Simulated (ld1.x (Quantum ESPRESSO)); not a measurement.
**An ultrasoft potential for Er, from input to tests**

Task: generate the file, and judge it by its errors in other configurations, its logarithmic derivatives, its ghosts and its cutoff.

Method: ld1.x (Quantum ESPRESSO) 7.5, PBE, scalar-relativistic.

## Step 1: Starting point

The settings as typed:

```json
{
 "element": "erbium (Er, Z = 68)",
 "type": "ultrasoft",
 "frozen core": "[Kr] 4d10",
 "valence charge": "22",
 "reference configuration": "4f11 5s2 5p6 5d1 6s2 6p0",
 "partial waves": "5s (bound): rcut 1.70, rcutus 2.05 bohr; 6s (bound): rcut 1.70, rcutus 2.05 bohr; 5p (bound): rcut 1.90, rcutus 2.35 bohr; 6p (bound, empty): rcut 1.90, rcutus 2.35 bohr; 5d (bound): rcut 1.60, rcutus 1.95 bohr; 5d channel at 2.25 Ry: rcut 1.60, rcutus 1.95 bohr; 4f (bound): rcut 0.95, rcutus 1.10 bohr; 4f channel at 2.3 Ry: rcut 0.95, rcutus 1.10 bohr",
 "local potential": "all-electron potential smoothed inside 1.95 bohr (lloc = -1)",
 "core correction": "a·sin(br)/r model core inside 0.70 bohr",
 "augmentation charge": "PSQ, radius 0.85 bohr"
}
```

## Step 2: Generating the potential

The input, Er.in:

```
 &input
   title='Er', zed=68., rel=1, dft='PBE', iswitch=3,
   config='[Xe] 4f11 5d1 6s2 6p0',
   nld=4, rlderiv=2.55, eminld=-6.0, emaxld=5.0, deld=0.02
 /
 &inputp
   pseudotype=3, tm=.true., lloc=-1, rcloc=1.95,
   nlcc=.true., rcore=0.70,
   which_augfun='PSQ', rmatch_augfun=0.85,
   file_pseudopw='Er.UPF', file_wfcaegen='ae.wfc', file_wfcncgen='nc.wfc', file_beta='beta', file_chi='chi', file_wfcusgen='us.wfc'
 /
8
5S  1  0   2.00   0.00  1.70  2.05  0.0
6S  2  0   2.00   0.00  1.70  2.05  0.0
5P  2  1   6.00   0.00  1.90  2.35  0.0
6P  3  1   0.00   0.00  1.90  2.35  0.0
5D  3  2   1.00   0.00  1.60  1.95  0.0
5D  3  2   0.00   2.25  1.60  1.95  0.0
4F  4  3  11.00   0.00  0.95  1.10  0.0
4F  4  3   0.00   2.30  0.95  1.10  0.0
 &test
   configts(1)='4f11 5s2 5p6 5d1 6s2 6p0'
 /
```

Command:

```sh
$ ld1.x < Er.in > Er.out
```

What the program wrote to Er.out (without the banner and most projector matrices):

```text
     Program LD1 v.7.5
     --------------------------- All-electron run ----------------------------

     Er
     scalar relativistic calculation

     atomic number is 68.00
     dft =PBE   lsd =0 sic =0 latt =0  beta=0.20 tr2=1.0E-14
     Exchange-correlation= PBE
                           (   1   4   3   4   0   0   0)
     mesh =1267 r(mesh) = 100.03222 a.u. xmin = -7.00 dx = 0.01250
     1 Ry =  13.60569312 eV, c = 137.03599908

     n l     nl                  e(Ry)          e(Ha)          e(eV)
     1 0     1S 1( 2.00)     -4217.6311     -2108.8155    -57383.7939
     2 0     2S 1( 2.00)      -708.9830      -354.4915     -9646.2045
     2 1     2P 1( 6.00)      -627.0640      -313.5320     -8531.6405
     3 0     3S 1( 2.00)      -159.3190       -79.6595     -2167.6453
     3 1     3P 1( 6.00)      -134.4052       -67.2026     -1828.6764
     4 0     4S 1( 2.00)       -31.8718       -15.9359      -433.6385
     4 1     4P 1( 6.00)       -23.6704       -11.8352      -322.0528
     3 2     3D 1(10.00)      -103.2405       -51.6202     -1404.6580
     5 0     5S 1( 2.00)        -4.1173        -2.0586       -56.0186
     5 1     5P 1( 6.00)        -2.1872        -1.0936       -29.7584
     4 2     4D 1(10.00)       -12.6878        -6.3439      -172.6261
     4 3     4F 1(11.00)        -0.6969        -0.3485        -9.4823
     5 2     5D 1( 1.00)        -0.1533        -0.0766        -2.0856
     6 0     6S 1( 2.00)        -0.3244        -0.1622        -4.4132
     6 1     6P 1( 0.00)        -0.0980        -0.0490        -1.3338

     final scf error:  5.2E-15 reached in  25 iterations

     Etot =  -26172.393787 Ry,  -13086.196893 Ha, -356093.558156 eV

     Ekin =   28379.560305 Ry,   14189.780153 Ha,  386123.588478 eV
     Encl =  -64204.886978 Ry,  -32102.443489 Ha, -873551.989218 eV
     Eh   =   10207.421299 Ry,    5103.710649 Ha,  138879.041770 eV
     Exc  =    -554.488413 Ry,    -277.244206 Ha,   -7544.199187 eV

     normalization and overlap integrals

     s(1S/1S) =  1.000000  <r> =   0.0204  <r2> =    0.0006  r(max) =   0.0128
     s(2S/2S) =  1.000000  <r> =   0.0865  <r2> =    0.0088  r(max) =   0.0728
     s(2P/2P) =  1.000000  <r> =   0.0767  <r2> =    0.0072  r(max) =   0.0596
     s(3S/3S) =  1.000000  <r> =   0.2253  <r2> =    0.0580  r(max) =   0.2081
     s(3P/3P) =  1.000000  <r> =   0.2245  <r2> =    0.0584  r(max) =   0.2030
     s(4S/4S) =  1.000000  <r> =   0.5076  <r2> =    0.2909  r(max) =   0.4750
     s(4P/4P) =  1.000000  <r> =   0.5383  <r2> =    0.3297  r(max) =   0.4931
     s(3D/3D) =  1.000000  <r> =   0.2038  <r2> =    0.0487  r(max) =   0.1662
     s(5S/5S) =  1.000000  <r> =   1.2355  <r2> =    1.7187  r(max) =   1.0975
     s(5P/5P) =  1.000000  <r> =   1.4604  <r2> =    2.4290  r(max) =   1.2592
     s(4D/4D) =  1.000000  <r> =   0.5819  <r2> =    0.3930  r(max) =   0.5120
     s(4F/4F) =  1.000000  <r> =   0.7765  <r2> =    0.8000  r(max) =   0.5056
     s(5D/5D) =  1.000000  <r> =   2.8729  <r2> =   10.4569  r(max) =   1.8785
     s(6S/6S) =  1.000000  <r> =   3.7875  <r2> =   16.3532  r(max) =   3.2155
     s(6P/6P) =  1.000000  <r> =   5.4935  <r2> =   35.0406  r(max) =   4.3951

     ------------------------ End of All-electron run ------------------------

     --------------------- Generating US pseudopotential ---------------------

      Generating local potential from pseudized AE potential:
      Matching radius rcloc =   1.9500

      Local pseudo, rcloc= 1.926 Estimated cut-off energy=     6.76 Ry

      Computing core charge for nlcc:

       r > 0.71 : true rho core
       r < 0.71 : rho core = a sin(br)/r    a=  61.29  b=   3.67

      Integrated core pseudo-charge :  16.27
      Wfc-us  5S rcutus= 2.025  Estimated cut-off energy=    13.52 Ry
      Wfc-us  6S rcutus= 2.025  Estimated cut-off energy=    27.27 Ry
      Wfc-us  5P rcutus= 2.353  Estimated cut-off energy=    15.46 Ry
      Wfc-us  6P rcutus= 2.353  Estimated cut-off energy=    28.64 Ry
      Wfc-us  5D rcutus= 1.926  Estimated cut-off energy=    29.93 Ry
      Wfc-us  5D rcutus= 1.926  Estimated cut-off energy=    38.11 Ry
      Wfc-us  4F rcutus= 1.111  Estimated cut-off energy=   128.38 Ry
      Wfc-us  4F rcutus= 1.111  Estimated cut-off energy=   202.28 Ry

     Q pseudized with Bessel functions
     Expected ecutrho=     773.6536 due to l1=  3   l2=  3

     ------------------- End of pseudopotential generation -------------------

     [... the all-electron block is printed once more ...]


     Computing logarithmic derivative in   2.55171
     Computing logarithmic derivative in   2.55171
     Computing the partial wave expansion
     R is outside the sphere for l=    0 j= 0.00
     R is outside the sphere for l=    0 j= 0.00
     R is outside the sphere for l=    1 j= 0.00
     R is outside the sphere for l=    1 j= 0.00
     R is outside the sphere for l=    2 j= 0.00
     R is outside the sphere for l=    2 j= 0.00
     R is outside the sphere for l=    3 j= 0.00
     R is outside the sphere for l=    3 j= 0.00

     ---------------------- Testing the pseudopotential ----------------------

     Er
     scalar relativistic calculation

     atomic number is 68.00   valence charge is 22.00
     dft =PBE   lsd =0 sic =0 latt =0  beta=0.20 tr2=1.0E-14
     mesh =1267 r(mesh) = 100.03222 xmin = -7.00 dx = 0.01250

     n l     nl             e AE (Ry)        e PS (Ry)    De AE-PS (Ry)
     4 3     4F   1(11.00)       -0.69693       -0.69688       -0.00005
     1 0     5S   1( 2.00)       -4.11729       -4.11725       -0.00004
     2 1     5P   1( 6.00)       -2.18720       -2.18716       -0.00004
     3 2     5D   1( 1.00)       -0.15329       -0.15327       -0.00001
     2 0     6S   1( 2.00)       -0.32436       -0.32435       -0.00001
     3 1     6P   1( 0.00)       -0.09803       -0.09803       -0.00000

     eps = 4.1E-15  iter =  6

     Etot =  -26172.393787 Ry,  -13086.196893 Ha, -356093.558156 eV
     Etotps =  -441.176985 Ry,    -220.588493 Ha,   -6002.518671 eV

     Ekin =     135.437778 Ry,      67.718889 Ha,    1842.724851 eV
     Encl =    -840.403700 Ry,    -420.201850 Ha,  -11434.274836 eV
     Ehrt =     368.902865 Ry,     184.451433 Ha,    5019.179180 eV
     Ecxc =    -101.249565 Ry,     -50.624783 Ha,   -1377.570515 eV
     (Ecc =     -48.863147 Ry,     -24.431573 Ha,    -664.816981 eV)
     Epseu=      -3.864364 Ry,      -1.932182 Ha,     -52.577351 eV

     ---------------------- End of pseudopotential test ----------------------
```

Wall time 1.2 s (1 thread of Neoverse-V2, shared host). (Generation and the later configuration tests together.)

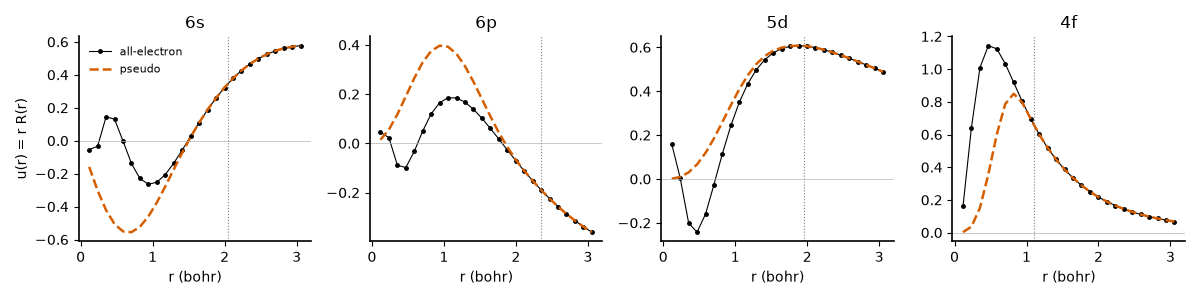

All-electron and pseudo partial waves (6s, 6p, 5d, 4f), with the matching radii dotted. The curves join 26 sampled radii, too few to resolve the innermost nodes.

## Step 3: Testing the new file in other configurations

The input, Er.test.in:

```
 &input
   title='Er', zed=68., rel=1, dft='PBE', iswitch=2,
   config='[Xe] 4f11 5d1 6s2 6p0'
 /
 &test
   file_pseudo='Er.UPF', nconf=8,
   configts(1)='4f11 5s2 5p6 5d1 6s2 6p0',
   configts(2)='4f12 5s2 5p6 5d0 6s2 6p0',
   configts(3)='4f12 5s2 5p6 5d0 6s1 6p0',
   configts(4)='4f12 5s2 5p6 5d0 6s0 6p0',
   configts(5)='4f11 5s2 5p6 5d1 6s1 6p0',
   configts(6)='4f11 5s2 5p6 5d0 6s2 6p0',
   configts(7)='4f13 5s2 5p6 5d0 6s0 6p0',
   configts(8)='4f12 5s2 5p6 5d0.5 6s1.5 6p0'
 /
```

Command:

```sh
$ ld1.x < Er.test.in > Er.test.out
```

Er.test.out, the pseudopotential blocks:

```text
     ---------------------- Testing the pseudopotential ----------------------

     Er
     scalar relativistic calculation

     atomic number is 68.00   valence charge is 22.00
     dft =PBE   lsd =0 sic =0 latt =0  beta=0.20 tr2=1.0E-14
     mesh =1267 r(mesh) = 100.03222 xmin = -7.00 dx = 0.01250

     n l     nl             e AE (Ry)        e PS (Ry)    De AE-PS (Ry)
     4 3     4F   1(11.00)       -0.69693       -0.69688       -0.00005
     1 0     5S   1( 2.00)       -4.11729       -4.11725       -0.00004
     2 1     5P   1( 6.00)       -2.18720       -2.18716       -0.00004
     3 2     5D   1( 1.00)       -0.15329       -0.15327       -0.00001
     2 0     6S   1( 2.00)       -0.32436       -0.32435       -0.00001
     3 1     6P   1( 0.00)       -0.09803       -0.09803       -0.00000

     eps = 4.1E-15  iter =  6

     Etot =  -26172.393787 Ry,  -13086.196893 Ha, -356093.558156 eV
     Etotps =  -441.176985 Ry,    -220.588493 Ha,   -6002.518671 eV

     Ekin =     135.437778 Ry,      67.718889 Ha,    1842.724851 eV
     Encl =    -840.403700 Ry,    -420.201850 Ha,  -11434.274836 eV
     Ehrt =     368.902865 Ry,     184.451433 Ha,    5019.179180 eV
     Ecxc =    -101.249565 Ry,     -50.624783 Ha,   -1377.570515 eV
     (Ecc =     -48.863147 Ry,     -24.431573 Ha,    -664.816981 eV)
     Epseu=      -3.864364 Ry,      -1.932182 Ha,     -52.577351 eV

     ---------------------- End of pseudopotential test ----------------------
```

7 tests gave no usable energy difference (4f12 5s2 5p6 5d0 6s2 6p0; 4f12 5s2 5p6 5d0 6s1 6p0; 4f12 5s2 5p6 5d0 6s0 6p0; 4f11 5s2 5p6 5d1 6s1 6p0; others); the test run stopped with "negative rho".

## Step 4: Scattering by logarithmic derivatives

Taken from the files of the generation run. The phase is arctan(r·u′/u) with u = r·R, unwrapped, with energies in Ry. A pole is an energy at which the radial function vanishes at the test radius. The pseudo phase is shifted by a multiple of π to meet the all-electron one at the reference energy. Levels narrower than the energy grid can be missing from the poles. Left out: p, where the overlap operator is not positive , so their phases aren't trusted. The last column is the largest difference on the grid between −1 and +1 Ry.

| channel | radius (bohr) | reference (Ry) | poles AE | poles PS | window around the reference with phases within 0.05 rad (Ry) | largest difference near zero (rad) |
| --- | --- | --- | --- | --- | --- | --- |
| s | 2.55 | -0.32 | -4.02, 3.80 | -4.02, 3.84 | the whole range | 0.001 |
| d | 2.55 | -0.15 | 1.01 | 1.01 | the whole range | 0.000 |
| f | 2.55 | -0.70 | -0.66, 4.52 | -0.66, 4.52 | the whole range | 0.000 |

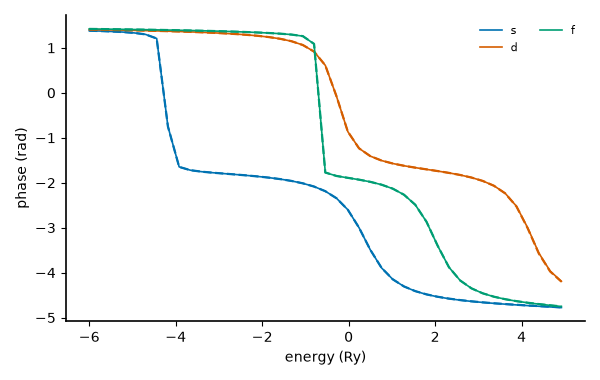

All-electron (solid) and pseudo (dashed) phases against energy.

## Step 5: Cutoff and ghost test in a Bessel basis

A separate test, outside the generator: the pseudo-atom's Hamiltonian at the reference potential is diagonalised in spherical Bessel functions j_l(qr) that vanish at 20 bohr, with q² up to the cutoff.

No cutoffs are read. The overlap operator is not positive in p (lowest eigenvalue -0.198), so the test is not defined there. The ghost test is not conclusive.

## Step 6: Results

| quantity | value |
| --- | --- |
| cutoffs | not determined |
| bound ghosts | not determined |
| configuration tests | no usable energy difference |
| largest phase difference near zero energy, channels read | 0.001 rad |
| lowest eigenvalue of the overlap (Bessel basis) | -0.198 (p) |
| density cutoff estimated by the generator | 774 Ry |

What this shows: The overlap operator is not positive definite in p, so a plane-wave run would break down once the basis is large enough. The test run broke off, so later configurations gave nothing; no test gave an energy difference. No cutoffs are read. Ghosts could not be judged. Near zero energy the phases of the channels with partial waves that could be evaluated agree within 0.001 rad.
